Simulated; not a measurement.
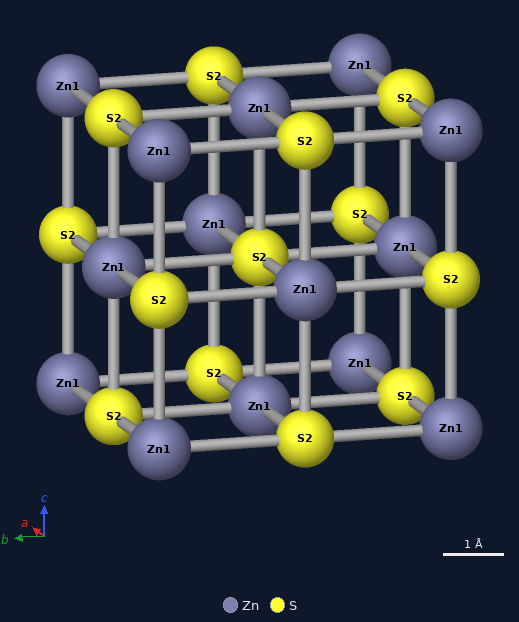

Fig. 1: The input geometry (ball-and-stick view of the cell 4 times as large as that of the calculation, set on its symmetry axes, seen at an oblique angle; atoms are numbered from 1 in the order of the input). An atom can appear more than once, as a periodic image. Near neighbours in the periodic cell (some may lie outside the picture): Zn has 6 S at 2.58 Å; S has 6 Zn at 2.58 Å.

## ZnS: single-point calculation

ZnS (2 atoms in the cell), computed with DFT PBE0, scalar-relativistic, plane waves, PAW, no spin polarisation.

Figures and captions count atoms from 1; the log counts them from 0 in places.

**Input file**
```yaml
crystal:
  lattice:
    - [0.0, 2.58, 2.58]
    - [2.58, 0.0, 2.58]
    - [2.58, 2.58, 0.0]
  atoms:
    - { symbol: Zn, position: [0.0, 0.0, 0.0] }
    - { symbol: S, position: [0.5, 0.5, 0.5] }
basis:
  ecutwfc: 420
kpoints:
  mp_grid: { grid: [6, 6, 6] }
hamiltonian:
  xc: pbe0
scf:
  occupations: { method: gaussian, width: 0.05 }
output:
  forces: true
  stress: true
  eigenvalues: true
```

Machine: 4 threads of Arm Neoverse V1, 24 GiB of memory available, shared host.

Run as:
```bash
dft run input.yaml --threads 4 --pin off --max-ram 12288MiB --backend cpu --events-out ev --progress --plain --runs-dir out
```

**The program's output**
```
Warning: output.stress: scf.convergence.dr2_threshold = 1e-7 eV (the SCF's general default) is looser than the 2e-10 eV advised for a printed stress (1e-10 eV for each atom of the cell: 2). What an SCF threshold leaves in a stress goes as its square root, and in the free energy as the threshold itself, and one threshold admits the most on a small cell: of the crystals measured, under no hybrid functional and no lock of the moments, on runs that ended without the residual-converged pass, on stresses that held no estimate of that error, the worst erred by over 100 MPa in a component at 1e-7 eV an atom and by under 5 at 1e-10. Set scf.convergence.dr2_threshold to 2e-10 eV or tighter. The threshold is an SCF's pass mark: one that does not reach it within its budget of iterations ends unconverged, or closes short of it on a stop that the run arms, and scf.convergence.dr2_threshold's page says what that costs each kind of run
Warning: output.stress: scf.exx.energy_threshold = 1e-6 eV is looser than the 2e-8 eV advised for a stress under a hybrid functional (1e-8 eV for each atom of the cell: 2). Every SCF of the exchange loop can meet its threshold on dr2 while the loop round them stops early: no threshold on dr2 bounds what that leaves in the stress. Set scf.exx.energy_threshold to 2e-8 eV or tighter. The threshold is the loop's pass mark: a loop that does not reach it within its budget of cycles ends unconverged, and scf.exx.energy_threshold's page has the law
Engine: dft, aarch64-unknown-linux-gnu
Pseudopotentials: kind: paw
Pseudopotential: Zn, paw, valence charge 12, recommended cutoff 420 eV (normal), Zn.paw
Pseudopotential: S, paw, valence charge 6, recommended cutoff 420 eV (normal), S.paw
Functional definition: PBE0
  parameter a = 0.25
  parameter kappa = 0.804
  parameter beta = 0.06672455060314922
  exchange = (1 - a)*pbe_x(kappa = kappa, mu = beta*pi^2/3) + a*exact_x
  correlation = pbe_c(beta = beta)
Crystal: 2 atoms, lattice volume = 34.347 Å³
Basis set: ecut = 420 eV, 645 PW (Γ), exchange–correlation on 50×50×50 points (8 copies of the dense FFT grid, shifted against one another)
Bands: 13, of which v1, the nominal top of the filled ones, is band 9 counted from 1 (8 counted from 0)
Symmetry: 48 space group operations
Space group: Fm-3m (ITA 225), of the structure as read, at distance tolerance 3.3e-5 Å
k-points: 16 of 216
Non-local potential: Zn, projectors of the file, l = 0: 2, l = 1: 2, l = 2: 3, l = 3: 1
Non-local potential: S, projectors of the file, l = 0: 2, l = 1: 2, l = 2: 2
PAW form: soft (Blöchl's): semilocal exchange-correlation on the pseudo side does not see the compensation charge
PAW frozen core: Zn, regenerated for the run's functional, and the local potential with it (the file was generated under x = pbe(κ = 0.804, μ = 0.2195149727645171), c = pbe(β = 0.06672455060314922))
PAW frozen core: S, regenerated for the run's functional, and the local potential with it (the file was generated under x = pbe(κ = 0.804, μ = 0.2195149727645171), c = pbe(β = 0.06672455060314922))
PAW one-centre angular grid: Zn, 590 points (default); XC on 64 Gauss nodes
PAW one-centre angular grid: S, 110 points (default); XC on 64 Gauss nodes
Initial density: superposition of atomic densities (neutral atoms: chi_scale 0, normalization atom), corrected by the library's trained network
Initial wavefunctions: pseudopotential atomic-orbital guess
Functional: x = pbe(κ = 0.804, μ = 0.2195149727645171), c = pbe(β = 0.06672455060314922), warm-up for x = 0.75 pbe(κ = 0.804, μ = 0.2195149727645171) + 0.25 exact, c = pbe(β = 0.06672455060314922)
SCF iter   1: F=—  HF=-4222.081807 eV  |F-HF|=—  |Δ(HF+E_count)|=         —  Δρ=1.85e-3  dr2=5.90e-4  ethr=1.77e-3  ⟨swp⟩=9.5  Hψ=1060  notcnv=0
preconditioner: auto → none  [insulator: Δε(μ)=1.224 eV  Ē_g=12.121 eV  σ=0.050 eV  W_gap=0.75  n_scr=14 (ndim 8)  ℏωp=26.9 eV  f_vac=0.000  D(μ)=1.00/eV (n_scr^D=8)]
SCF iter   2: F=—  HF=-4222.081796 eV  |F-HF|=—  |Δ(HF+E_count)|=   1.11e-5  Δρ=7.17e-4  dr2=1.20e-4  ethr=3.28e-6  ⟨swp⟩=4.1  Hψ=677  notcnv=0
iter 3 solved again at ethr=5.48e-8 eV; its pass at ethr=6.65e-7 eV (dr2=9.87e-6 eV) is discarded
SCF iter   3: F=—  HF=-4222.081756 eV  |F-HF|=—  |Δ(HF+E_count)|=   3.92e-5  Δρ=2.68e-4  dr2=9.94e-6  ethr=5.48e-8  ⟨swp⟩=2.0  Hψ=878  notcnv=0
SCF iter   4: F=—  HF=-4222.081776 eV  |F-HF|=—  |Δ(HF+E_count)|=   1.95e-5  Δρ=9.65e-5  dr2=1.46e-6  ethr=5.48e-8  ⟨swp⟩=3.0  Hψ=407  notcnv=0
SCF iter   5: F=—  HF=-4222.081781 eV  |F-HF|=—  |Δ(HF+E_count)|=   5.52e-6  Δρ=1.96e-5  dr2=7.04e-8  ethr=8.10e-9  ⟨swp⟩=3.8  Hψ=470  notcnv=0
SCF iter   6: F=—  HF=-4222.081781 eV  |F-HF|=—  |Δ(HF+E_count)|=   6.19e-8  Δρ=6.35e-6  dr2=5.59e-9  ethr=3.91e-10  ⟨swp⟩=3.9  Hψ=435  notcnv=0
SCF iter   7: F=—  HF=-4222.081781 eV  |F-HF|=—  |Δ(HF+E_count)|=  9.19e-10  Δρ=2.19e-6  dr2=1.13e-9  ethr=3.11e-11  ⟨swp⟩=4.0  Hψ=531  notcnv=0
SCF iter   8: F=-4222.081781 eV  HF=-4222.081781 eV  |F-HF|=6.09e-11  |Δ(HF+E_count)|=  2.88e-10  Δρ=7.14e-7  dr2=1.17e-10  ethr=6.26e-12  ⟨swp⟩=2.1  Hψ=355  notcnv=0
SCF 1 converged in 8 iterations: F = -4222.081781 eV  dr2 = 1.17e-10
  greatest PAW one-centre occupation: 0.986 electrons in one spin orbital (limit 2), on the Zn atom at site 0 (counted from 0), in its partial waves of l = 2
Initial density: handed on by an earlier stage of this run
Initial wavefunctions: those handed on with the density
Functional: x = 0.75 pbe(κ = 0.804, μ = 0.2195149727645171) + 0.25 exact, c = pbe(β = 0.06672455060314922)
Frozen-core exchange: fock
iter 1 solved again at ethr=3.67e-4 eV; its pass at ethr=1.00e-1 eV (dr2=6.60e-2 eV) is discarded
SCF iter   1: F=—  HF=-4222.988129 eV  |F-HF|=—  |Δ(HF+E_count)|=         —  Δρ=2.20e-2  dr2=7.72e-2  ethr=3.67e-4  ⟨swp⟩=3.7  Hψ=950  notcnv=0
preconditioner: auto → none  [insulator: Δε(μ)=0.723 eV  Ē_g=15.500 eV  σ=0.050 eV  W_gap=1.00  n_scr=14 (ndim 8)  ℏωp=26.9 eV  f_vac=0.000  D(μ)=0.00/eV (n_scr^D=0)]
SCF iter   2: F=—  HF=-4222.965259 eV  |F-HF|=—  |Δ(HF+E_count)|=   2.29e-2  Δρ=2.63e-3  dr2=6.69e-3  ethr=3.67e-4  ⟨swp⟩=4.0  Hψ=553  notcnv=0
SCF iter   3: F=—  HF=-4222.962452 eV  |F-HF|=—  |Δ(HF+E_count)|=   2.81e-3  Δρ=3.75e-3  dr2=5.78e-3  ethr=1.55e-5  ⟨swp⟩=4.0  Hψ=613  notcnv=0
SCF iter   4: F=—  HF=-4222.962316 eV  |F-HF|=—  |Δ(HF+E_count)|=   1.36e-4  Δρ=1.77e-3  dr2=4.60e-3  ethr=1.10e-5  ⟨swp⟩=2.4  Hψ=362  notcnv=0
SCF iter   5: F=—  HF=-4222.962192 eV  |F-HF|=—  |Δ(HF+E_count)|=   1.24e-4  Δρ=3.15e-4  dr2=2.92e-5  ethr=3.41e-6  ⟨swp⟩=2.1  Hψ=353  notcnv=0
SCF iter   6: F=—  HF=-4222.962191 eV  |F-HF|=—  |Δ(HF+E_count)|=   1.71e-6  Δρ=4.00e-5  dr2=4.82e-7  ethr=1.62e-7  ⟨swp⟩=3.4  Hψ=499  notcnv=0
SCF iter   7: F=—  HF=-4222.962190 eV  |F-HF|=—  |Δ(HF+E_count)|=   2.45e-7  Δρ=2.75e-5  dr2=1.64e-7  ethr=2.68e-9  ⟨swp⟩=3.1  Hψ=470  notcnv=0
SCF iter   8: F=-4222.962190 eV  HF=-4222.962190 eV  |F-HF|=1.23e-7  |Δ(HF+E_count)|=   7.20e-8  Δρ=3.83e-6  dr2=2.54e-9  ethr=9.09e-10  ⟨swp⟩=3.1  Hψ=450  notcnv=0
SCF 2 converged in 8 iterations: F = -4222.962190 eV  dr2 = 2.54e-9
  greatest PAW one-centre occupation: 0.989 electrons in one spin orbital (limit 2), on the Zn atom at site 0 (counted from 0), in its partial waves of l = 2
hybrid outer 1: dexx = +2.357e-2 eV, tail = 1.13e-2 eV
Frozen-core exchange: fock
SCF iter   1: F=—  HF=-4222.988696 eV  |F-HF|=—  |Δ(HF+E_count)|=         —  Δρ=2.34e-3  dr2=1.25e-3  ethr=3.13e-4  ⟨swp⟩=2.2  Hψ=420  notcnv=0
preconditioner: auto → none  [insulator: Δε(μ)=1.368 eV  Ē_g=15.313 eV  σ=0.050 eV  W_gap=1.00  n_scr=14 (ndim 8)  ℏωp=26.9 eV  f_vac=0.000  D(μ)=0.00/eV (n_scr^D=0)]
SCF iter   2: F=—  HF=-4222.988358 eV  |F-HF|=—  |Δ(HF+E_count)|=   3.37e-4  Δρ=3.18e-4  dr2=1.31e-4  ethr=6.02e-6  ⟨swp⟩=3.4  Hψ=490  notcnv=0
SCF iter   3: F=—  HF=-4222.988359 eV  |F-HF|=—  |Δ(HF+E_count)|=   7.19e-7  Δρ=4.98e-5  dr2=1.14e-4  ethr=8.89e-8  ⟨swp⟩=3.1  Hψ=392  notcnv=0
SCF iter   4: F=-4222.988873 eV  HF=-4222.988903 eV  |F-HF|=2.97e-5  |Δ(HF+E_count)|=   5.44e-4  Δρ=4.06e-4  dr2=4.66e-5  ethr=1.71e-9  ⟨swp⟩=5.3  Hψ=904  notcnv=0
SCF 3 stopped early in 4 iterations: F = -4222.988873 eV  dr2 = 4.66e-5
hybrid outer 2: dexx = +6.572e-4 eV, tail = 1.08e-4 eV, Δε = 1.40e-1 eV (about 2.03e-2 eV left of the loop's levels)
Frozen-core exchange: fock
SCF iter   1: F=—  HF=-4222.988850 eV  |F-HF|=—  |Δ(HF+E_count)|=         —  Δρ=6.48e-5  dr2=5.02e-6  ethr=3.01e-6  ⟨swp⟩=2.3  Hψ=423  notcnv=0
preconditioner: auto → none  [insulator: Δε(μ)=1.373 eV  Ē_g=15.301 eV  σ=0.050 eV  W_gap=1.00  n_scr=14 (ndim 8)  ℏωp=26.9 eV  f_vac=0.000  D(μ)=0.00/eV (n_scr^D=0)]
SCF iter   2: F=—  HF=-4222.988849 eV  |F-HF|=—  |Δ(HF+E_count)|=   1.06e-6  Δρ=3.83e-5  dr2=2.76e-6  ethr=1.40e-8  ⟨swp⟩=3.1  Hψ=487  notcnv=0
SCF iter   3: F=—  HF=-4222.988849 eV  |F-HF|=—  |Δ(HF+E_count)|=   3.45e-8  Δρ=1.70e-5  dr2=2.54e-6  ethr=1.59e-9  ⟨swp⟩=2.3  Hψ=366  notcnv=0
SCF iter   4: F=—  HF=-4222.988902 eV  |F-HF|=—  |Δ(HF+E_count)|=   5.30e-5  Δρ=1.35e-5  dr2=7.25e-8  ethr=3.31e-10  ⟨swp⟩=4.2  Hψ=644  notcnv=0
SCF iter   5: F=—  HF=-4222.988902 eV  |F-HF|=—  |Δ(HF+E_count)|=   2.16e-8  Δρ=3.97e-6  dr2=1.36e-8  ethr=3.31e-10  ⟨swp⟩=3.0  Hψ=409  notcnv=0
SCF iter   6: F=-4222.988902 eV  HF=-4222.988902 eV  |F-HF|=1.46e-11  |Δ(HF+E_count)|=  8.11e-10  Δρ=2.00e-7  dr2=1.08e-8  ethr=1.57e-11  ⟨swp⟩=3.0  Hψ=490  notcnv=0
SCF 4 converged in 6 iterations: F = -4222.988902 eV  dr2 = 1.08e-8
  Residual-converged pass: ⟨swp⟩=2.6  Hψ=363  notcnv=0  max |occ|·‖R‖ = 2.4e-6 eV (tolerance 2.4e-6 eV)  dr2=1.09e-8  dr2_onsite=1.15e-11  max |Δocc| = 3.5e-91
```

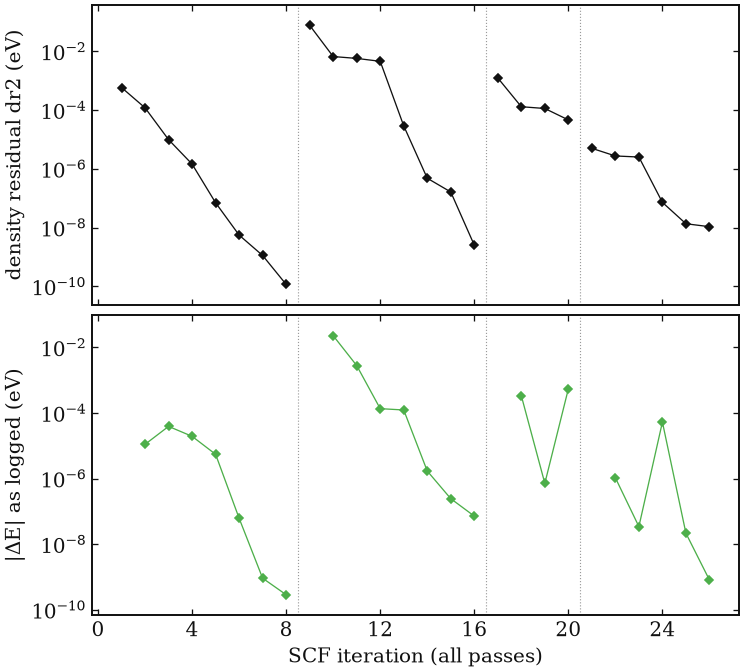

Fig. 2: Convergence of the self-consistent field: density residual dr2 and size of the energy change against the SCF iteration. The run starts with a semilocal functional; after that each stretch between dotted lines is one SCF of the hybrid functional between two exact rebuilds of the exchange operator by the outer loop. Early passes are stopped at a loose threshold. The passes take 8, 8, 4 and 6 iterations.

```
hybrid outer 3: dexx = +1.085e-6 eV, tail = 2.39e-8 eV, Δε = 5.20e-3 eV (about 2.01e-4 eV left of the loop's levels)
hybrid SCF converged: 3 outer / 18 inner (+8 warm-up), last move |dexx| = 1.08e-6 eV, tail = 2.39e-8 eV
Stability not checked: this state was not tested for a lower state beside it, because the functional holds exact exchange (a hybrid, or Hartree-Fock), whose exchange loop this test does not read (fock_operator; see scf.lower_state_search)
Free energy (F): -4222.988902 eV
Frozen-core exchange: fock
Harris-Foulkes:  -4222.988902 eV  (|F-HF|=1.46e-11)
Internal energy: -4222.988902 eV  (E = F + TS)
E sigma→0 (E₀):  -4222.988902 eV
Fermi energy:    7.387124 eV
--- Per-component energies (eV) ---
  E_band       = -3.815452
  E_kinetic    = 236.425689
  E_local      = -1847.781511  (includes V_loc(G=0)·N_el)
  E_nonlocal   = 650.414680
  E_hartree    = 777.391767
  E_xc         = -178.827132
  E_vxc        = -106.382897  (∫ρ·V_xc dr)
  E_exx        = -60.502606  (= α·E_x^exact, valence–valence)
  E_paw        = -2430.128961  (= ΣΔE_a)
  E_vpaw       = -370.269528  (= ΣTr[D̂ρ^β])
  E_aug_tail   = -0.000361  (compensation charges beyond the density's cutoff)
  E_ewald      = -1370.473294
  E_core_change = 0.492827  (= ΣΔE_core)
  E_smearing   = -0.000000  (= −TS)
  E_closure    = -0.000000  (closes the sum)
  Σ components = -4222.988902   (vs F -4222.988902, Δ=0.00e0)
--- Forces (eV/Å), atoms counted from 1 ---
  atom   1  Zn    -0.00000000     0.00000000     0.00000000
  atom   2  S      0.00000000    -0.00000000     0.00000000
  max |Σ_I F_I| component: 4.32e-30 eV/Å
--- Stress (GPa, compression-positive) ---
       -4.260779       0.000000       0.000000
        0.000000      -4.260779       0.000000
        0.000000      -0.000000      -4.260779
  P = ⅓ Tr σ = -4.2608 GPa (-42.608 kbar)
--- Band table (eV; the first three rows and the last of 16) ---
  k-point 0: bands = ["-8.1625", "-1.4509", "-1.4509", "-1.4025", "-1.4025", "-1.4025", "6.1926", "6.1926", "6.1926", "10.0856", "17.6079", "17.6079", "17.6079"]
  k-point 1: bands = ["-7.8355", "-1.5074", "-1.5074", "-1.4288", "-1.3742", "-1.3742", "4.1328", "6.2622", "6.2622", "11.7649", "16.3050", "16.9513", "16.9513"]
  k-point 2: bands = ["-7.0217", "-1.6254", "-1.6254", "-1.5535", "-1.3087", "-1.3087", "1.5967", "6.4433", "6.4433", "12.4777", "14.9602", "14.9602", "16.0568"]
  k-point 15: bands = ["-6.2393", "-1.5202", "-1.4781", "-1.3482", "-1.2308", "-0.8843", "1.9527", "3.3173", "3.3363", "10.6556", "15.3685", "16.9075", "18.5190"]
```

**Results in brief**

```tsv
quantity	value
outcome	converged
space group (tolerance 0.01 Å)	Fm-3m (225)
electrons treated	18
free energy	−4222.9889 eV
Fermi energy	7.387 eV
gap on the k-point mesh	1.37 eV
pressure	−4.26 GPa
largest force (length of the vector)	under 0.001 eV/Å
wall time	8.8 s (CPU time 31 s)
peak memory	1.1 GiB
```

**Remarks**

The program warns: the exchange loop's threshold is looser than advised for the stress; the SCF threshold is looser than advised for the printed stress.
